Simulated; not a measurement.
## Run report: SnNH$_{2}$F, molecular dynamics (part 1 of 2)

The run: molecular dynamics of SnNH$_{2}$F, SMILES [NH2][Sn][F]. Method and program: RKS PBE-D4/def2-SVP.

One setting was made poor on purpose. It belongs to a series of runs on one base structure; here: dynamics from the last frame of an earlier run. Figures and captions count atoms from 1; the log counts them from 0 in places.

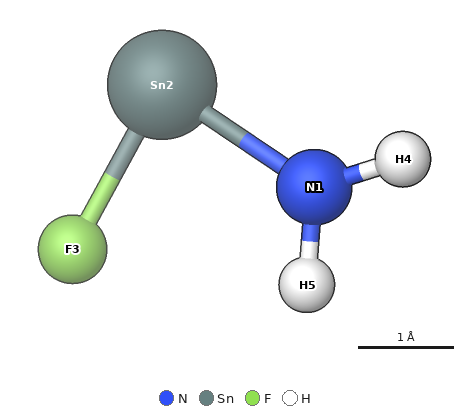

Figure 1. The input geometry (ball-and-stick view, seen at a tilt; atoms are numbered from 1 in the order of the input). Sticks mark near contacts. Bond lengths as drawn: F–Sn 1.98 Å, H–N 1.03 to 1.04 Å and N–Sn 2.04 Å.

## Input file
```yaml
crystal:
  periodic: [false, false, false]
  atoms:
    - { symbol: "N", position_ang: [-0.272157, 0.462915, -0.404121] }
    - { symbol: Sn, position_ang: [0.347078, -0.053957, 1.472717] }
    - { symbol: F, position_ang: [0.952955, -1.765024, 0.680893] }
    - { symbol: H, position_ang: [-0.7052, 1.33037, -0.771437] }
    - { symbol: H, position_ang: [-0.225672, -0.279278, -1.119529] }
basis:
  gaussian: { orbitals: def2-SVP }
hamiltonian:
  xc: pbe
  dispersion: d4
md:
  timestep: 3.0
  n_steps: 40
  ensemble: nvt_nose_hoover
  temperature: 500.0
  initial_velocities: maxwell_boltzmann
  seed: 411195
  nose_hoover: { tau: 20.0, chain_length: 3 }
scf:
  lower_state_search: "off"
```

Hardware: 1 thread of Intel Xeon @ 2.90GHz (Ice Lake), 64 GiB of memory available, shared host.

Launched with:
```bash
dft run input.yaml --threads 1 --pin off --max-ram 2048MiB --backend cpu --events-out ev --progress --plain --runs-dir out
```

## The program's output
```
Engine: dft, x86_64-unknown-linux-gnu
Functional definition: PBE
  parameter kappa = 0.804
  parameter beta = 0.06672455060314922
  exchange = pbe_x(kappa = kappa, mu = beta*pi^2/3)
  correlation = pbe_c(beta = beta)
these checks for a lower state are left out or cut short: stability, starts, cluster_reference, orbital_swaps, neighbouring_geometries, increment
727 factors; their error is unknown
mean field evaluation 1: about -10052.7526 eV, gradient 7.5e1 eV
mean field evaluation 2: about -9964.2882 eV, gradient 1.8e2 eV
mean field evaluation 4: about -10063.4524 eV, gradient 1.8e1 eV
mean field evaluation 8: about -10064.4987 eV, gradient 1.1e-1 eV
mean field evaluation 16: about -10064.4706 eV, gradient 6.5e-4 eV
mean field -10064.47055557 eV, -369.8624709739 hartree, gradient 6.1e-6 eV, S^2 0.000000; 0 other end points of the search recorded, 0 dependent functions left out
the calculation of the forces begins
reference -10064.47058716 eV, -369.8624721349 hartree; 20, 20 occupied and 44, 44 virtual orbitals, 727 factors
md step     0: t =     0.00 fs  T =   500.0 K  F+E_penalty+E_count = -10064.55285135 eV  E_kin = 0.193890 eV  conserved = -10064.35896135 eV  (17 SCF iters)
these checks for a lower state are left out or cut short: stability, starts, cluster_reference, orbital_swaps, neighbouring_geometries, increment
727 factors; their error is unknown
mean field -10063.78186752 eV, -369.8371621549 hartree, gradient 2.7e-6 eV, S^2 0.000000; 0 other end points of the search recorded, 0 dependent functions left out
[... from here on the field's lines of each further geometry are left out, up to the last ...]
md step     1: t =     3.00 fs  T =  1355.2 K  F+E_penalty+E_count = -10063.86493782 eV  E_kin = 0.525527 eV  conserved = -10063.33424981 eV  (20 SCF iters, 7 dispersion substeps)
md step     2: t =     6.00 fs  T =  2685.4 K  F+E_penalty+E_count = -10061.56796492 eV  E_kin = 1.041362 eV  conserved = -10060.43609811 eV  (24 SCF iters, 9 dispersion substeps)
md step     3: t =     9.00 fs  T =  1053.3 K  F+E_penalty+E_count = -10061.28019267 eV  E_kin = 0.408454 eV  conserved = -10060.60555111 eV  (20 SCF iters, 9 dispersion substeps)
md step     4: t =    12.00 fs  T = 10925.0 K  F+E_penalty+E_count = -10060.01407984 eV  E_kin = 4.236482 eV  conserved = -10054.12038130 eV  (26 SCF iters, 9 dispersion substeps)
md step     5: t =    15.00 fs  T = 25949.3 K  F+E_penalty+E_count = -10057.62818530 eV  E_kin = 10.062613 eV  conserved = -10035.85427458 eV  (34 SCF iters, 15 dispersion substeps)
md step     6: t =    18.00 fs  T =  8738.8 K  F+E_penalty+E_count = -10055.70717690 eV  E_kin = 3.388750 eV  conserved = -10033.61445742 eV  (38 SCF iters, 21 dispersion substeps)
md step     7: t =    21.00 fs  T =  2355.3 K  F+E_penalty+E_count = -10055.16917385 eV  E_kin = 0.913323 eV  conserved = -10033.64683230 eV  (26 SCF iters, 21 dispersion substeps)
md step     8: t =    24.00 fs  T =  3557.1 K  F+E_penalty+E_count = -10056.62510283 eV  E_kin = 1.379360 eV  conserved = -10033.65507347 eV  (26 SCF iters, 21 dispersion substeps)
md step     9: t =    27.00 fs  T =  6117.9 K  F+E_penalty+E_count = -10054.63880793 eV  E_kin = 2.372383 eV  conserved = -10028.88536182 eV  (32 SCF iters, 21 dispersion substeps)
md step    10: t =    30.00 fs  T = 21414.9 K  F+E_penalty+E_count = -10052.36012738 eV  E_kin = 8.304271 eV  conserved = -10010.17808384 eV  (40 SCF iters, 21 dispersion substeps)
md step    11: t =    33.00 fs  T =  3978.2 K  F+E_penalty+E_count = -10051.64104108 eV  E_kin = 1.542685 eV  conserved = -10010.25040164 eV  (45 SCF iters, 21 dispersion substeps)
md step    12: t =    36.00 fs  T =  1219.1 K  F+E_penalty+E_count = -10051.50601637 eV  E_kin = 0.472724 eV  conserved = -10010.25742929 eV  (43 SCF iters, 21 dispersion substeps)
md step    13: t =    39.00 fs  T =   503.6 K  F+E_penalty+E_count = -10051.48121471 eV  E_kin = 0.195281 eV  conserved = -10010.25969186 eV  (40 SCF iters, 21 dispersion substeps)
md step    14: t =    42.00 fs  T =   267.1 K  F+E_penalty+E_count = -10051.48475264 eV  E_kin = 0.103562 eV  conserved = -10010.26089093 eV  (36 SCF iters, 21 dispersion substeps)
md step    15: t =    45.00 fs  T =   170.1 K  F+E_penalty+E_count = -10051.49338315 eV  E_kin = 0.065964 eV  conserved = -10010.26151001 eV  (41 SCF iters, 21 dispersion substeps)
md step    16: t =    48.00 fs  T =   120.2 K  F+E_penalty+E_count = -10051.50038127 eV  E_kin = 0.046621 eV  conserved = -10010.26173780 eV  (37 SCF iters, 21 dispersion substeps)
md step    17: t =    51.00 fs  T =    90.5 K  F+E_penalty+E_count = -10051.50527212 eV  E_kin = 0.035113 eV  conserved = -10010.26174037 eV  (42 SCF iters, 21 dispersion substeps)
md step    18: t =    54.00 fs  T =    73.5 K  F+E_penalty+E_count = -10051.50965135 eV  E_kin = 0.028520 eV  conserved = -10010.26168708 eV  (44 SCF iters, 21 dispersion substeps)
md step    19: t =    57.00 fs  T =    66.6 K  F+E_penalty+E_count = -10051.51500191 eV  E_kin = 0.025828 eV  conserved = -10010.26165162 eV  (44 SCF iters, 21 dispersion substeps)
md step    20: t =    60.00 fs  T =    68.2 K  F+E_penalty+E_count = -10051.52217226 eV  E_kin = 0.026455 eV  conserved = -10010.26161870 eV  (39 SCF iters, 21 dispersion substeps)
md step    21: t =    63.00 fs  T =    77.9 K  F+E_penalty+E_count = -10051.53178747 eV  E_kin = 0.030204 eV  conserved = -10010.26157147 eV  (38 SCF iters, 21 dispersion substeps)
md step    22: t =    66.00 fs  T =    96.4 K  F+E_penalty+E_count = -10051.54459138 eV  E_kin = 0.037380 eV  conserved = -10010.26150201 eV  (38 SCF iters, 21 dispersion substeps)
md step    23: t =    69.00 fs  T =   125.9 K  F+E_penalty+E_count = -10051.56160796 eV  E_kin = 0.048833 eV  conserved = -10010.26140452 eV  (34 SCF iters, 21 dispersion substeps)
md step    24: t =    72.00 fs  T =   170.3 K  F+E_penalty+E_count = -10051.58426850 eV  E_kin = 0.066028 eV  conserved = -10010.26126881 eV  (34 SCF iters, 21 dispersion substeps)
md step    25: t =    75.00 fs  T =   235.2 K  F+E_penalty+E_count = -10051.61461422 eV  E_kin = 0.091206 eV  conserved = -10010.26107109 eV  (32 SCF iters, 21 dispersion substeps)
md step    26: t =    78.00 fs  T =   329.2 K  F+E_penalty+E_count = -10051.65567915 eV  E_kin = 0.127639 eV  conserved = -10010.26076360 eV  (37 SCF iters, 21 dispersion substeps)
md step    27: t =    81.00 fs  T =   464.0 K  F+E_penalty+E_count = -10051.71220430 eV  E_kin = 0.179944 eV  conserved = -10010.26024601 eV  (37 SCF iters, 21 dispersion substeps)
md step    28: t =    84.00 fs  T =   656.1 K  F+E_penalty+E_count = -10051.79204226 eV  E_kin = 0.254438 eV  conserved = -10010.25928467 eV  (38 SCF iters, 21 dispersion substeps)
md step    29: t =    87.00 fs  T =   927.1 K  F+E_penalty+E_count = -10051.90910616 eV  E_kin = 0.359510 eV  conserved = -10010.25737201 eV  (38 SCF iters, 21 dispersion substeps)
md step    30: t =    90.00 fs  T =  1302.8 K  F+E_penalty+E_count = -10052.08881230 eV  E_kin = 0.505183 eV  conserved = -10010.25364544 eV  (45 SCF iters, 21 dispersion substeps)
md step    31: t =    93.00 fs  T =  1803.0 K  F+E_penalty+E_count = -10052.37517965 eV  E_kin = 0.699168 eV  conserved = -10010.24638356 eV  (37 SCF iters, 21 dispersion substeps)
md step    32: t =    96.00 fs  T =  2430.4 K  F+E_penalty+E_count = -10052.84152831 eV  E_kin = 0.942455 eV  conserved = -10010.23070662 eV  (35 SCF iters, 21 dispersion substeps)
md step    33: t =    99.00 fs  T =  3206.4 K  F+E_penalty+E_count = -10053.61922624 eV  E_kin = 1.243364 eV  conserved = -10010.19397602 eV  (27 SCF iters, 17 dispersion substeps)
md step    34: t =   102.00 fs  T =  4306.9 K  F+E_penalty+E_count = -10054.97500122 eV  E_kin = 1.670124 eV  conserved = -10010.10566627 eV  (24 SCF iters, 17 dispersion substeps)
md step    35: t =   105.00 fs  T =  6149.2 K  F+E_penalty+E_count = -10057.48050512 eV  E_kin = 2.384520 eV  conserved = -10009.93391816 eV  (30 SCF iters, 17 dispersion substeps)
md step    36: t =   108.00 fs  T =  4175.4 K  F+E_penalty+E_count = -10060.52457631 eV  E_kin = 1.619154 eV  conserved = -10011.70622268 eV  (26 SCF iters, 17 dispersion substeps)
md step    37: t =   111.00 fs  T =  5686.4 K  F+E_penalty+E_count = -10062.89808125 eV  E_kin = 2.205088 eV  conserved = -10011.36174128 eV  (26 SCF iters, 17 dispersion substeps)
md step    38: t =   114.00 fs  T = 32086.4 K  F+E_penalty+E_count = -10054.10591685 eV  E_kin = 12.442467 eV  conserved = -9967.47398124 eV  (51 SCF iters, 17 dispersion substeps)
the calculation of the forces begins
reference -10057.01844212 eV, -369.5886108558 hartree; 20, 20 occupied and 44, 44 virtual orbitals, 727 factors
md step    39: t =   117.00 fs  T = 45769.7 K  F+E_penalty+E_count = -10057.08969492 eV  E_kin = 17.748560 eV  conserved = -9879.56753455 eV  (54 SCF iters, 17 dispersion substeps)
these checks for a lower state are left out or cut short: stability, starts, cluster_reference, orbital_swaps, neighbouring_geometries, increment
727 factors; their error is unknown
mean field -10057.27491738 eV, -369.5980361479 hartree, gradient 8.9e-6 eV, S^2 0.000000; 0 other end points of the search recorded, 0 dependent functions left out
the calculation of the forces begins
reference -10057.27496428 eV, -369.5980378713 hartree; 20, 20 occupied and 44, 44 virtual orbitals, 727 factors
md step    40: t =   120.00 fs  T =  4664.1 K  F+E_penalty+E_count = -10057.34619976 eV  E_kin = 1.808647 eV  conserved = -9879.92994435 eV  (33 SCF iters, 25 dispersion substeps)
```

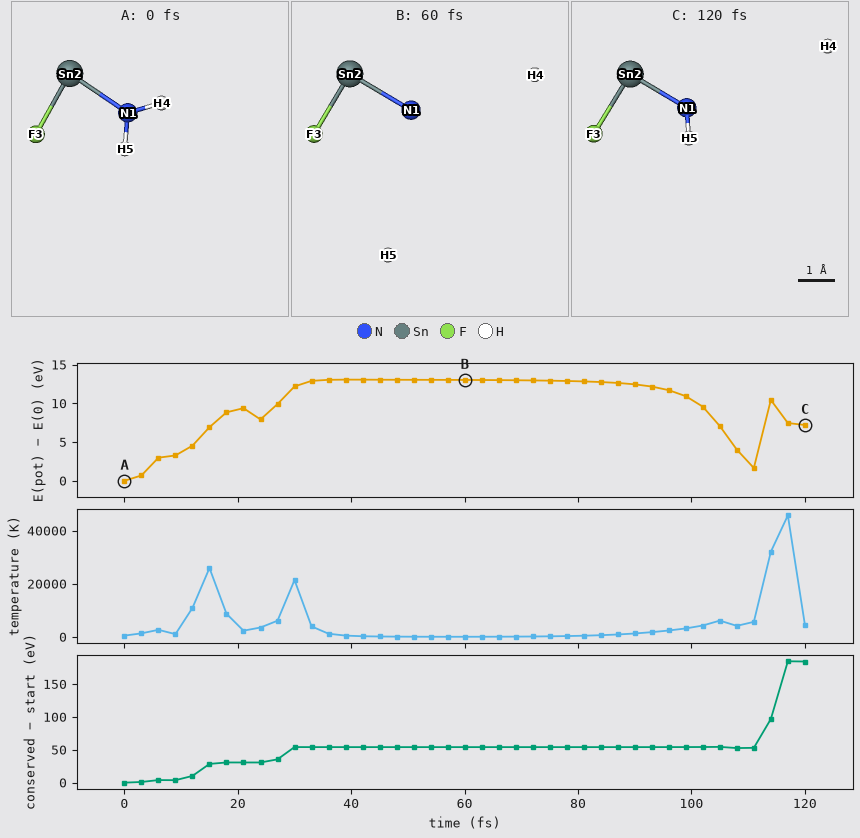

Figure 2. Frames of the molecular dynamics (ball-and-stick, seen at a tilt) above the curves, on which the letters mark them. The trajectory kept here has 41 frames over 120 fs. The temperature starts at 500 K, ranges from 67 to 45770 K and averages 5463 K over the second half. The potential energy ends 7.207 eV above its first value. The conserved quantity stays within 180 eV. After an unweighted best fit of the last frame on the first, the root-mean-square displacement is 1.84 Å, and H4 has moved furthest (3.63 Å).

```
Total energy: -10057.34624666 eV, -369.6006574506 hartree
Atom 0 at    -0.413810     0.336979    -0.266193 Å, force    -1.937669     2.074263     1.441917 eV/Å
Atom 1 at     0.351945    -0.066816     1.449012 Å, force     0.645995    -0.288011     2.268725 eV/Å
Atom 2 at     1.024224    -1.833155     0.828730 Å, force     0.194932    -0.225976    -0.187389 eV/Å
Atom 3 at    -0.772005     5.570510    -2.681218 Å, force     0.000916    -0.011677     0.006336 eV/Å
Atom 4 at    -0.106949     0.029039    -1.121060 Å, force     1.095826    -1.548598    -3.529589 eV/Å
Dipole moment:     0.048546     0.342431     0.161631 e Å
Checks for a lower state left out: stability, starts, cluster_reference, orbital_swaps, neighbouring_geometries, increment
```

## Trajectory as extended XYZ (Å, eV, eV/Å), 41 frames, from step=0 to step=40
```
5
Properties=species:S:1:pos:R:3:forces:R:3 step=0 time_fs=0.0 energy=-10064.55285 temperature=500.0
N    -0.2722    0.4629   -0.4041   -0.3285   0.3907  -0.3595
Sn    0.3471   -0.0540    1.4727    0.0113   0.1251  -0.0254
F     0.9530   -1.7650    0.6809    0.0678  -0.2627   0.0718
H    -0.7052    1.3304   -0.7714    0.1902  -0.4593   0.2175
H    -0.2257   -0.2793   -1.1195    0.0592   0.2062   0.0955
5
Properties=species:S:1:pos:R:3:forces:R:3 step=1 time_fs=3.0 energy=-10063.86494 temperature=1355.2
N    -0.2878    0.4653   -0.4105    0.7194   1.6829   7.6629
Sn    0.3477   -0.0550    1.4719   -0.0942   0.2397  -0.1368
F     0.9537   -1.7639    0.6874    0.0964  -0.3134   0.0360
H    -0.6112    1.2655   -0.7721   -1.8064   4.4754  -1.5735
H    -0.1902   -0.1490   -1.0551    1.0848  -6.0847  -5.9886
5
Properties=species:S:1:pos:R:3:forces:R:3 step=2 time_fs=6.0 energy=-10061.56797 temperature=2685.4
N    -0.2987    0.4781   -0.3697   -0.8843   1.2141  -5.8942
Sn    0.3482   -0.0558    1.4710    0.0646   0.0933   0.2457
F     0.9549   -1.7643    0.6940    0.1265  -0.3735   0.0269
H    -0.6731    1.5836   -0.9069    1.4120  -4.2660   1.9809
H    -0.0629   -0.5406   -1.5030   -0.7188   3.3321   3.6407
5
Properties=species:S:1:pos:R:3:forces:R:3 step=3 time_fs=9.0 energy=-10061.28019 temperature=1053.3
N    -0.3139    0.4969   -0.3673   -0.3459   0.7227  -4.7908
Sn    0.3488   -0.0565    1.4703    0.0023   0.1009   0.0139
F     0.9565   -1.7662    0.7001    0.1335  -0.3639   0.0414
H    -0.6133    1.5228   -0.8669    0.9690  -3.4204   1.5040
H    -0.0056   -0.6245   -1.6130   -0.7588   2.9607   3.2316
5
Properties=species:S:1:pos:R:3:forces:R:3 step=4 time_fs=12.0 energy=-10060.01408 temperature=10925.0
N    -0.3291    0.5175   -0.3930    6.9762 -28.1989   8.5183
Sn    0.3492   -0.0570    1.4697   -0.2078   0.2649  -0.3921
F     0.9585   -1.7695    0.7056    0.1030  -0.3259  -0.0231
H    -0.4837    1.1954   -0.7114   -5.7562  24.6574 -11.9138
H    -0.0170   -0.4592   -1.4485   -1.1151   3.6025   3.8108
5
Properties=species:S:1:pos:R:3:forces:R:3 step=5 time_fs=15.0 energy=-10057.62818 temperature=25949.3
N    -0.3028    0.3823   -0.3660   -3.7573   9.1289  10.7687
Sn    0.3495   -0.0572    1.4691    0.0309   0.4326   0.8854
F     0.9604   -1.7731    0.7094    0.1529  -0.4946  -0.1940
H    -0.8162    2.7823   -1.4801    0.2836  -1.3355   0.6178
H    -0.1074   -0.0754   -1.0501    3.2900  -7.7314 -12.0778
5
Properties=species:S:1:pos:R:3:forces:R:3 step=6 time_fs=18.0 energy=-10055.70718 temperature=8738.8
N    -0.3066    0.3527   -0.2999    0.0920  -0.9149  -6.3808
Sn    0.3496   -0.0571    1.4692    0.6220  -0.2104   2.1016
F     0.9619   -1.7767    0.7107    0.2635  -0.5334  -0.0899
H    -0.9776    3.5534   -1.8556    0.0779  -0.3949   0.2118
H     0.0622   -0.3810   -1.6364   -1.0553   2.0536   4.1572
5
Properties=species:S:1:pos:R:3:forces:R:3 step=7 time_fs=21.0 energy=-10055.16917 temperature=2355.3
N    -0.3084    0.3307   -0.2923    0.0080  -0.8752  -6.2906
Sn    0.3500   -0.0571    1.4705    0.7159  -0.3229   2.2660
F     0.9637   -1.7809    0.7112    0.2734  -0.4876  -0.0531
H    -1.0674    3.9811   -2.0625    0.0395  -0.1985   0.1080
H     0.0899   -0.4207   -1.6976   -1.0368   1.8843   3.9698
5
Properties=species:S:1:pos:R:3:forces:R:3 step=8 time_fs=24.0 energy=-10056.62510 temperature=3557.1
N    -0.3095    0.3120   -0.3196    0.4754  -1.4113  -5.9507
Sn    0.3507   -0.0574    1.4728    0.4823  -0.1505   1.7081
F     0.9660   -1.7854    0.7114    0.2320  -0.4180  -0.0751
H    -1.1227    4.2438   -2.1887    0.0271  -0.1329   0.0699
H     0.0344   -0.3128   -1.4559   -1.2169   2.1126   4.2478
```

Timing: the PBE-D4/def2-SVP dynamics run behind this (5 atoms in its input) took 33 s (wall time) on one thread of Intel Xeon Platinum 8375C (Ice Lake). The machine was shared, and the program was a development build.
